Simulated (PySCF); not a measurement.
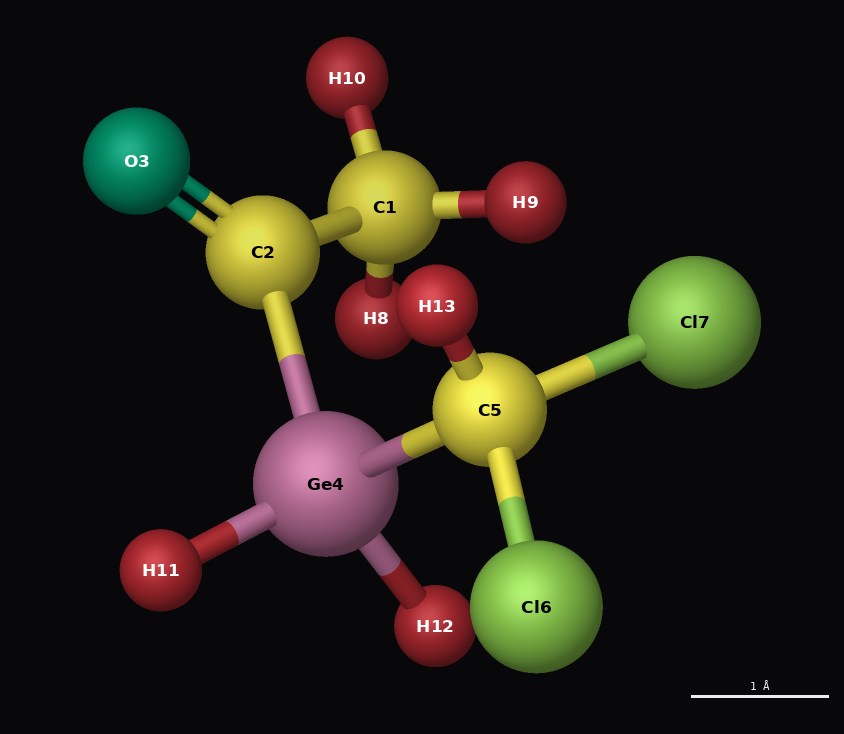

Orthographic view with a scale bar. The computed structure is the end point of a GFN2-xTB optimisation. No frequency run is at hand to confirm it as a minimum.

Give an XYZ file in the frame of the picture: x to the right, y up, z towards the viewer, origin at the mean of the atomic positions.

```xyz
13
C3H6Cl2GeO
C   -0.06   1.04  -1.85
C   -0.95   0.71  -0.70
O   -1.87   1.38  -0.32
Ge  -0.49  -0.98   0.34
C    0.70  -0.44   1.85
Cl   1.04  -1.88   2.81
Cl   2.20   0.20   1.15
H   -0.13   0.23  -2.58
H    0.97   1.07  -1.49
H   -0.34   1.98  -2.31
H   -1.70  -1.61   0.98
H    0.31  -2.02  -0.41
H    0.32   0.32   2.52
```

Timing: the TDDFT wB97X-D/def2-SVPD run behind this (13 atoms in its input) needed 75 s of wall time on one thread of Arm Neoverse V1, with a peak memory of 0.95 GiB. The host was shared with other jobs.
